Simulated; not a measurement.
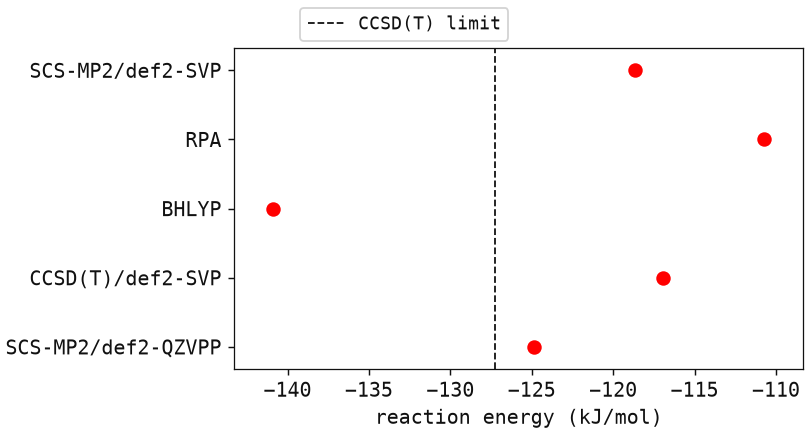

Electronic reaction energy of C₂H₉NOSiZn (C[N](C)[Zn][O][SiH3]) + HCl (Cl) → ZnSiH₃OCl ([SiH3][O][Zn][Cl]) + C₂H₇N (CNC) (SMILES in brackets) at several levels (functionals in def2-TZVPP unless a basis is named), isolated molecules at PBE0-D4 triple-zeta geometries, minima by their frequencies, no zero-point or thermal terms. The line is frozen-core CCSD(T) at the basis limit (MP2 extrapolated from triple and quadruple zeta, plus CCSD(T) less MP2 in a smaller set). Choice of cores on heavy atoms: Zn/Cu 3s3p. RPA holds a correlation term that converges slowly with the basis, so part of the distance to the limit is basis error. The distance of SCS-MP2/def2-SVP, CCSD(T)/def2-SVP and SCS-MP2/def2-QZVPP to the limit includes basis error. The limit lies 8.6 kJ/mol from CCSD(T)/def2-TZVPP, so the line itself is uncertain by a part of that.

What range do the values span, the line included?

Answer. From −140.9 kJ/mol (BHLYP) to −110.7 kJ/mol (RPA).

Give the values.

Answer.
| level | kJ/mol | less CCSD(T) limit |
| --- | --- | --- |
| SCS-MP2/def2-SVP | −118.6 | 8.6 |
| RPA | −110.7 | 16.5 |
| BHLYP | −140.9 | −13.6 |
| CCSD(T)/def2-SVP | −117.0 | 10.3 |
| SCS-MP2/def2-QZVPP | −124.9 | 2.4 |
| CCSD(T) limit | −127.3 | 0.0 |

Known limits of this run: no scalar relativity up to krypton; one conformer of each flexible molecule.
